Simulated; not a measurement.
# In2O3 (element-swapped structure): how the settings move a single-point run

Aim: see which settings change the result for In2O3 (element-swapped structure), by how much, and at what cost.

Method: reference: DFT PBE, plane waves, PAW, scalar-relativistic, no spin polarisation.

1 further run of the same task is left out (set aside as unsound or not needed).

### 1 The system as given

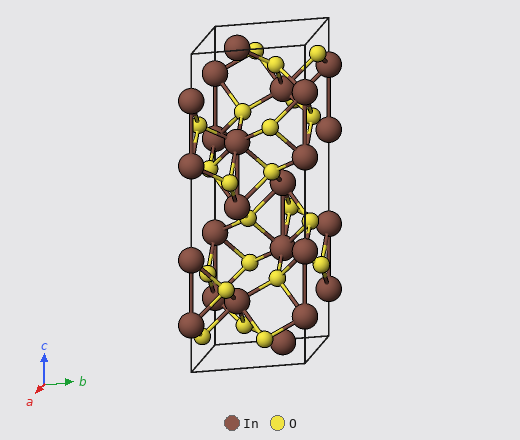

Start, viewed slightly off an axis; indium brown, oxygen yellow. The cell drawn here is the conventional one.

Coordinates:

```cif
data_structure
_symmetry_space_group_name_H-M 'R-3c:H'
_symmetry_Int_Tables_number 167
_cell_length_a 5.3438
_cell_length_b 5.3438
_cell_length_c 14.5863
_cell_angle_alpha 90.000
_cell_angle_beta 90.000
_cell_angle_gamma 120.000
_cell_volume 360.73
loop_
_atom_site_label
_atom_site_type_symbol
_atom_site_symmetry_multiplicity
_atom_site_Wyckoff_symbol
_atom_site_fract_x
_atom_site_fract_y
_atom_site_fract_z
_atom_site_occupancy
In1 In 12 c 0.66667 0.33333 0.18549 1
O1 O 18 e 0.63957 0.66667 0.41667 1
```

### 2 The reference run

Contents of input.yaml:

```yaml
crystal:
  lattice:
    - [2.671904, 4.627869, 0.0]
    - [-2.671904, 4.627869, 0.0]
    - [0.0, -3.085246, 4.8621]
  atoms:
    - { symbol: In, position: [0.35216, 0.35216, 0.05648] }
    - { symbol: In, position: [0.14784, 0.14784, 0.44352] }
    - { symbol: In, position: [0.64784, 0.64784, 0.94352] }
    - { symbol: In, position: [0.85216, 0.85216, 0.55648] }
    - { symbol: O, position: [0.55624, 0.94376, 0.75] }
    - { symbol: O, position: [0.25, 0.55624, 0.75] }
    - { symbol: O, position: [0.94376, 0.25, 0.75] }
    - { symbol: O, position: [0.44376, 0.05624, 0.25] }
    - { symbol: O, position: [0.75, 0.44376, 0.25] }
    - { symbol: O, position: [0.05624, 0.75, 0.25] }
  symmetry: { tolerance: 0.0003 }
kpoints:
  mp_grid: { grid: [4, 4, 4], shift: [0, 0, 0] }
magnetization:
  spin_polarized: false
scf:
  occupations: { method: fermi_dirac }
hamiltonian:
  pseudopotentials: { kind: paw }
  xc: pbe
basis:
  ecutwfc: 420
output:
  forces: true
  stress: true
  eigenvalues: true
```

Command:

```
dft run input.yaml --threads 1 --pin off --max-ram 2560MiB --backend cpu --events-out ev --progress --plain --runs-dir out
```

Standard output (excerpt; [...] marks lines left out):

```text
Warning: crystal.lattice misses the space group found at crystal.symmetry.tolerance 3.0e-4 in a digit that the deck types, which is why this is a warning: making the lattice exact moves one of its numbers by a whole unit of that number's last typed decimal, or more. The operation that it [...]
Warning: RAYON_NUM_THREADS=1 ignored (pool sized by the plan → 1); use --threads N
[...]
Pseudopotentials: kind: paw
Pseudopotential: In, paw, valence charge 13, recommended cutoff 420 eV (normal), In.paw
Pseudopotential: O, paw, valence charge 6, recommended cutoff 420 eV (normal), O.paw
Functional definition: PBE
[...]
Crystal: 10 atoms, lattice volume = 120.242 Å³
Basis set: ecut = 420 eV, 2327 PW (Γ), exchange–correlation on 72×72×80 points (8 copies of the dense FFT grid, shifted against one another)
Bands: 54, of which v1, the nominal top of the filled ones, is band 44 counted from 1 (43 counted from 0)
Symmetry: 12 space group operations
Space group: R-3c (ITA 167), of the structure as read, at distance tolerance 1.5e-3 Å
k-points: 13 of 64
[...]
SCF iter   1: F=—  HF=-25795.582572 eV  |F-HF|=—  |Δ(HF+E_count)|=         —  Δρ=1.02e-3  dr2=4.63e-4  ethr=1.77e-3  ⟨swp⟩=5.6  Hψ=2892  notcnv=0  defer=12
[...]
SCF iter   6: F=-25795.583614 eV  HF=-25795.583614 eV  |F-HF|=1.12e-8  |Δ(HF+E_count)|=   2.40e-7  Δρ=2.28e-6  dr2=6.70e-9  ethr=1.14e-10  ⟨swp⟩=8.5  Hψ=2710  notcnv=0
[...]
SCF converged after 6 iterations
Free energy (F): -25795.583614 eV
[...]
E sigma→0 (E₀):  -25795.583574 eV
Entropy (-TS):   -0.000080 eV (-0.008 meV/atom)
Fermi energy:    10.754900 eV
[...]
--- Forces (eV/Å), atoms counted from 1 ---
  atom   1  In    -0.00000000    -0.00000000     0.50663472
  atom   2  In    -0.00000000     0.00000000    -0.50663472
  atom   3  In     0.00000000     0.00000000    -0.50663472
  atom   4  In     0.00000000    -0.00000000     0.50663472
  atom   5  O     -0.42975482    -0.00000000    -0.00000000
  atom   6  O      0.21487741    -0.37217860    -0.00000000
  atom   7  O      0.21487741     0.37217860     0.00000000
  atom   8  O      0.42975482     0.00000000     0.00000000
[...]
--- Stress (GPa, compression-positive) ---
       21.278173      -0.000000      -0.000000
       -0.000000      21.278173       0.000000
        0.000000       0.000000      17.480390
  P = ⅓ Tr σ = 20.0122 GPa (200.122 kbar)
--- Band table (eV; the first three rows and the last of 13) ---
[...]
```

Run time: 3.8 s. Hardware: 1 thread of Intel Xeon Platinum 8375C at 2.90GHz (Ice Lake), shared host; peak memory 0.45 GiB.

### 3 Variant: lower_state_search standard, accuracy low

Edit input.yaml of step 2 so:

```diff
@@ -23,2 +23,3 @@
   occupations: { method: fermi_dirac }
+  lower_state_search: standard
 hamiltonian:
@@ -32 +33,6 @@
   eigenvalues: true
+  write_density: true
+  write_potential: true
+  elf: true
+  volumetric_format: npy
+accuracy: low
```

Command:

```
dft run input.yaml --threads 1 --pin off --max-ram 2560MiB --backend cpu --events-out ev --progress --plain --runs-dir out
```

Standard output (excerpt; [...] marks lines left out):

```text
Warning: crystal.lattice misses the space group found at crystal.symmetry.tolerance 3.0e-4 in a digit that the deck types, which is why this is a warning: making the lattice exact moves one of its numbers by a whole unit of that number's last typed decimal, or more. The operation that it [...]
Warning: RAYON_NUM_THREADS=1 ignored (pool sized by the plan → 1); use --threads N
[...]
Pseudopotentials: kind: paw
Pseudopotential: In, paw, valence charge 13, recommended cutoff 420 eV (normal), In.paw
Pseudopotential: O, paw, valence charge 6, recommended cutoff 420 eV (normal), O.paw
Functional definition: PBE
[...]
Crystal: 10 atoms, lattice volume = 120.242 Å³
Basis set: ecut = 420 eV, 2327 PW (Γ), exchange–correlation on 72×72×80 points (8 copies of the dense FFT grid, shifted against one another)
Bands: 54, of which v1, the nominal top of the filled ones, is band 44 counted from 1 (43 counted from 0)
Symmetry: 12 space group operations
Space group: R-3c (ITA 167), of the structure as read, at distance tolerance 1.5e-3 Å
k-points: 13 of 64
[...]
SCF iter   6: F=-25795.583614 eV  HF=-25795.583614 eV  |F-HF|=1.12e-8  |Δ(HF+E_count)|=   2.41e-7  Δρ=2.28e-6  dr2=6.71e-9  ethr=1.14e-10  ⟨swp⟩=13.4  Hψ=5063  notcnv=0
[...]
SCF converged after 6 iterations
Free energy (F): -25795.583614 eV
[...]
E sigma→0 (E₀):  -25795.583574 eV
Entropy (-TS):   -0.000080 eV (-0.008 meV/atom)
Fermi energy:    10.754900 eV
[...]
--- Forces (eV/Å), atoms counted from 1 ---
  atom   1  In    -0.00000000    -0.00000000     0.50663501
  atom   2  In    -0.00000000     0.00000000    -0.50663501
  atom   3  In     0.00000000     0.00000000    -0.50663501
  atom   4  In     0.00000000    -0.00000000     0.50663501
  atom   5  O     -0.42975394    -0.00000000     0.00000000
  atom   6  O      0.21487697    -0.37217783    -0.00000000
  atom   7  O      0.21487697     0.37217783     0.00000000
  atom   8  O      0.42975394     0.00000000     0.00000000
[...]
--- Stress (GPa, compression-positive) ---
       21.278173       0.000000      -0.000000
       -0.000000      21.278173       0.000000
        0.000000       0.000000      17.480396
  P = ⅓ Tr σ = 20.0122 GPa (200.122 kbar)
--- Band table (eV; the first three rows and the last of 13) ---
[...]
```

It took 4.9 s on 1 thread of Intel Xeon Platinum 8375C at 2.90GHz (Ice Lake), shared host; peak memory 0.45 GiB.

The changed input (search for lower states) leaves the energy the same to the digits printed.

### 4 Changing settings: xc_grid 3

Edit input.yaml of step 2 so:

```diff
@@ -28,2 +28,3 @@
   ecutwfc: 420
+  xc_grid: 3
 output:
```

Command:

```
dft run input.yaml --threads 1 --pin off --max-ram 2560MiB --backend cpu --events-out ev --progress --plain --runs-dir out
```

Standard output (excerpt; [...] marks lines left out):

```text
Warning: crystal.lattice misses the space group found at crystal.symmetry.tolerance 3.0e-4 in a digit that the deck types, which is why this is a warning: making the lattice exact moves one of its numbers by a whole unit of that number's last typed decimal, or more. The operation that it [...]
Warning: RAYON_NUM_THREADS=1 ignored (pool sized by the plan → 1); use --threads N
[...]
Pseudopotentials: kind: paw
Pseudopotential: In, paw, valence charge 13, recommended cutoff 420 eV (normal), In.paw
Pseudopotential: O, paw, valence charge 6, recommended cutoff 420 eV (normal), O.paw
Functional definition: PBE
[...]
Crystal: 10 atoms, lattice volume = 120.242 Å³
Basis set: ecut = 420 eV, 2327 PW (Γ), exchange–correlation on 108×108×120 points (27 copies of the dense FFT grid, shifted against one another)
Bands: 54, of which v1, the nominal top of the filled ones, is band 44 counted from 1 (43 counted from 0)
Symmetry: 12 space group operations
Space group: R-3c (ITA 167), of the structure as read, at distance tolerance 1.5e-3 Å
k-points: 13 of 64
[...]
SCF iter   6: F=-25795.583671 eV  HF=-25795.583671 eV  |F-HF|=1.12e-8  |Δ(HF+E_count)|=   2.40e-7  Δρ=2.28e-6  dr2=6.71e-9  ethr=1.14e-10  ⟨swp⟩=8.5  Hψ=2710  notcnv=0
[...]
SCF converged after 6 iterations
Free energy (F): -25795.583671 eV
[...]
E sigma→0 (E₀):  -25795.583631 eV
Entropy (-TS):   -0.000080 eV (-0.008 meV/atom)
Fermi energy:    10.754900 eV
[...]
--- Forces (eV/Å), atoms counted from 1 ---
  atom   1  In    -0.00000000    -0.00000000     0.50664319
  atom   2  In    -0.00000000     0.00000000    -0.50664319
  atom   3  In     0.00000000     0.00000000    -0.50664319
  atom   4  In     0.00000000    -0.00000000     0.50664319
  atom   5  O     -0.42974822    -0.00000000     0.00000000
  atom   6  O      0.21487411    -0.37217288    -0.00000000
  atom   7  O      0.21487411     0.37217288     0.00000000
  atom   8  O      0.42974822     0.00000000     0.00000000
[...]
--- Stress (GPa, compression-positive) ---
       21.278203       0.000000       0.000000
        0.000000      21.278203       0.000000
        0.000000       0.000000      17.480445
  P = ⅓ Tr σ = 20.0123 GPa (200.123 kbar)
--- Band table (eV; the first three rows and the last of 13) ---
[...]
```

Wall time 4.2 s (1 thread of Intel Xeon Platinum 8375C at 2.90GHz (Ice Lake), shared host); peak memory 0.49 GiB.

Changing the numerical grids leaves the energy as it was (0.0 meV/atom).

### 5 Variant: eigensolver.kind davidson, basis.precision f64

Edit input.yaml of step 2 so:

```diff
@@ -23,2 +23,3 @@
   occupations: { method: fermi_dirac }
+  eigensolver: { kind: davidson }
 hamiltonian:
@@ -28,2 +29,3 @@
   ecutwfc: 420
+  precision: f64
 output:
```

Command:

```
dft run input.yaml --threads 1 --pin off --max-ram 2560MiB --backend cpu --events-out ev --progress --plain --runs-dir out
```

Standard output (excerpt; [...] marks lines left out):

```text
Warning: crystal.lattice misses the space group found at crystal.symmetry.tolerance 3.0e-4 in a digit that the deck types, which is why this is a warning: making the lattice exact moves one of its numbers by a whole unit of that number's last typed decimal, or more. The operation that it [...]
Warning: RAYON_NUM_THREADS=1 ignored (pool sized by the plan → 1); use --threads N
[...]
Pseudopotentials: kind: paw
Pseudopotential: In, paw, valence charge 13, recommended cutoff 420 eV (normal), In.paw
Pseudopotential: O, paw, valence charge 6, recommended cutoff 420 eV (normal), O.paw
Functional definition: PBE
[...]
Crystal: 10 atoms, lattice volume = 120.242 Å³
Basis set: ecut = 420 eV, 2327 PW (Γ), exchange–correlation on 72×72×80 points (8 copies of the dense FFT grid, shifted against one another)
Bands: 54, of which v1, the nominal top of the filled ones, is band 44 counted from 1 (43 counted from 0)
Symmetry: 12 space group operations
Space group: R-3c (ITA 167), of the structure as read, at distance tolerance 1.5e-3 Å
k-points: 13 of 64
[...]
SCF iter   6: F=-25795.583614 eV  HF=-25795.583614 eV  |F-HF|=2.23e-8  |Δ(HF+E_count)|=   1.57e-7  Δρ=9.79e-6  dr2=8.29e-8  ethr=9.14e-11  ⟨swp⟩=3.0  Hψ=3117  notcnv=0
[...]
SCF converged after 6 iterations
Free energy (F): -25795.583614 eV
[...]
E sigma→0 (E₀):  -25795.583574 eV
Entropy (-TS):   -0.000080 eV (-0.008 meV/atom)
Fermi energy:    10.754925 eV
[...]
--- Forces (eV/Å), atoms counted from 1 ---
  atom   1  In    -0.00000000    -0.00000000     0.50645304
  atom   2  In    -0.00000000     0.00000000    -0.50645304
  atom   3  In     0.00000000     0.00000000    -0.50645304
  atom   4  In     0.00000000    -0.00000000     0.50645304
  atom   5  O     -0.42975807    -0.00000000    -0.00000000
  atom   6  O      0.21487904    -0.37218141    -0.00000000
  atom   7  O      0.21487904     0.37218141     0.00000000
  atom   8  O      0.42975807     0.00000000    -0.00000000
[...]
--- Stress (GPa, compression-positive) ---
       21.278139       0.000000      -0.000000
        0.000000      21.278139       0.000000
        0.000000       0.000000      17.480154
  P = ⅓ Tr σ = 20.0121 GPa (200.121 kbar)
--- Band table (eV; the first three rows and the last of 13) ---
[...]
```

Run time: 6.7 s. Hardware: 1 thread of Intel Xeon Platinum 8375C at 2.90GHz (Ice Lake), shared host; peak memory 0.45 GiB.

Energy and cycle count are those of the reference, so the change (solver and arithmetic precision) left the result and the number of cycles as they were. Cost: 6.7 s against 3.8 s.

### 6 All runs together

```csv
run,ending,energy change,pressure (GPa),gap (eV),force (eV/Å),cycles,time
reference,converged,0,20.0,1.69,0.51,6,3.8 s
"1: lower_state_search standard, accuracy low",converged,0.0 meV/atom,20.0,1.69,0.51,6,4.9 s
2: xc_grid 3,converged,0.0 meV/atom,20.0,1.69,0.51,6,4.2 s
"3: eigensolver.kind davidson, basis.precision f64",converged,0.0 meV/atom,20.0,1.69,0.51,6,6.7 s
```

Times don't compare one to one where runs were asked for different outputs or read a saved state (see the inputs); cycles may leave out searches for a lower state.

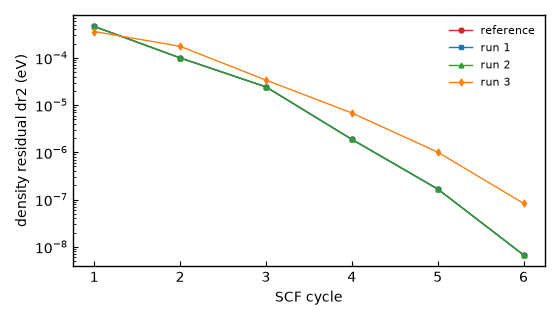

Residual by cycle in the longest SCF loop of each run; runs are numbered as in the table.

Of the converged runs whose energies compare with the reference's, none moves it noticeably. The structure is not at rest: the sound run finds 20 GPa, so these are no properties of the relaxed crystal. 

The reference is no final answer either: the structure is made up and not relaxed.
